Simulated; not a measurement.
**TaCdS3: structure types compared**

Which of 2 starting structures gives the lowest energy for TaCdS3? Each is relaxed alike.

Computed with an electronic-structure code (DFT PBE, scalar-relativistic, plane waves, PAW, unless a step's input says otherwise).

3 further runs of the same task are left out: 3 set aside as unsound or not needed. Runs told in other sessions of the task aren't counted.

## Step 1: The starting structure

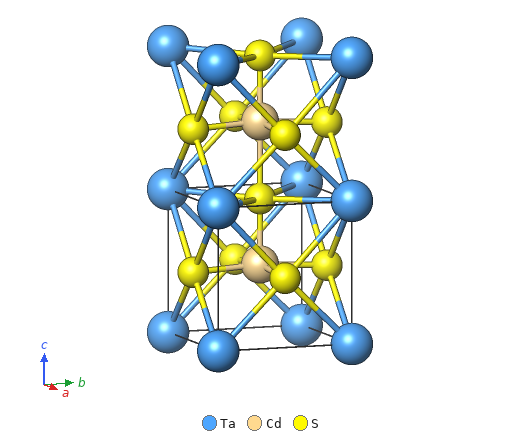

The starting structure, seen slightly off an axis (tantalum blue, cadmium orange, sulfur yellow). 1×1×2 cells are drawn. Atoms on the faces are drawn again on the opposite ones.

As a file:

```cif
data_structure
_symmetry_space_group_name_H-M 'P 1'
_symmetry_Int_Tables_number 1
_cell_length_a 4.4480
_cell_length_b 4.4480
_cell_length_c 4.5037
_cell_angle_alpha 90.000
_cell_angle_beta 90.000
_cell_angle_gamma 90.000
_cell_volume 89.11
loop_
_atom_site_label
_atom_site_type_symbol
_atom_site_fract_x
_atom_site_fract_y
_atom_site_fract_z
_atom_site_occupancy
Ta1 Ta 0.00000 0.00000 0.00000 1
Cd1 Cd 0.50000 0.50000 0.51500 1
S1 S 0.50000 0.50000 0.97500 1
S2 S 0.00000 0.50000 0.48500 1
S3 S 0.50000 0.00000 0.48500 1
```

This is candidate A: tetragonal perovskite type (P4mm, No. 99).

## Step 2: Probe: one point at the start (candidate A)

Contents of input.yaml:

```yaml
crystal:
  lattice:
    - [4.4480024363, 0.0, 0.0]
    - [0.0, 4.4480024363, 0.0]
    - [0.0, 0.0, 4.5037418152]
  atoms:
    - { symbol: Ta, position: [0.0, 0.0, 0.0] }
    - { symbol: Cd, position: [0.5, 0.5, 0.515] }
    - { symbol: S, position: [0.5, 0.5, 0.975] }
    - { symbol: S, position: [0.0, 0.5, 0.485] }
    - { symbol: S, position: [0.5, 0.0, 0.485] }
basis:
  ecutwfc: 420
kpoints:
  mp_grid: { grid: [4, 4, 4] }
hamiltonian:
  xc: pbe
scf:
  occupations: { method: gaussian, width: 0.1 }
  lower_state_search: "off"
output:
  forces: true
  stress: true
  eigenvalues: true
```

On the command line:

```
$ dft run input.yaml --threads 1 --pin off --max-ram 2560MiB --backend cpu --events-out ev --progress --plain --runs-dir out
```

Log (excerpt; [...] marks lines left out):

```text
Warning: RAYON_NUM_THREADS=1 ignored (pool sized by the plan → 1); use --threads N
[...]
Pseudopotentials: kind: paw
Pseudopotential: Ta, paw, valence charge 13, recommended cutoff 420 eV (normal), Ta.paw
Pseudopotential: Cd, paw, valence charge 20, recommended cutoff 420 eV (normal), Cd.paw
Pseudopotential: S, paw, valence charge 6, recommended cutoff 420 eV (normal), S.paw
Functional definition: PBE
[...]
Crystal: 5 atoms, lattice volume = 89.105 Å³
Basis set: ecut = 420 eV, 1759 PW (Γ), exchange–correlation on 60×60×64 points (8 copies of the dense FFT grid, shifted against one another)
Bands: 31, of which v1, the nominal top of the filled ones, is band 26 counted from 1 (25 counted from 0)
Symmetry: 8 space group operations
[...]
SCF converged after 8 iterations
Free energy (F): -20885.319668 eV
[...]
E sigma→0 (E₀):  -20885.311479 eV
Entropy (-TS):   -0.016377 eV (-3.275 meV/atom)
Fermi energy:    12.482085 eV
[...]
--- Forces (eV/Å), atoms counted from 1 ---
  atom   1  Ta     0.00000000     0.00000000     0.62434358
  atom   2  Cd    -0.00000000    -0.00000000    -5.31768325
  atom   3  S      0.00000000     0.00000000     6.31649495
  atom   4  S     -0.00000000     0.00000000    -0.81156911
  atom   5  S     -0.00000000    -0.00000000    -0.81156911
[...]
--- Stress (GPa, compression-positive) ---
       25.369153       0.000000       0.000000
        0.000000      25.369153       0.000000
        0.000000       0.000000      28.964809
  P = ⅓ Tr σ = 26.5677 GPa (265.677 kbar)
--- Band table (eV; the first three rows and the last of 18) ---
[...]
```

Wall time 4.5 s (1 thread of Oxide Virtual Turin-like (Zen 5), shared host); peak memory 0.39 GiB.

Read-out: pressure 26.6 GPa, largest force 6.32 eV/Å, gap on this mesh none (metal). Stress or forces are large, so a loose relaxation on a coarse mesh comes first.

(Continued in part 2 of 4.)
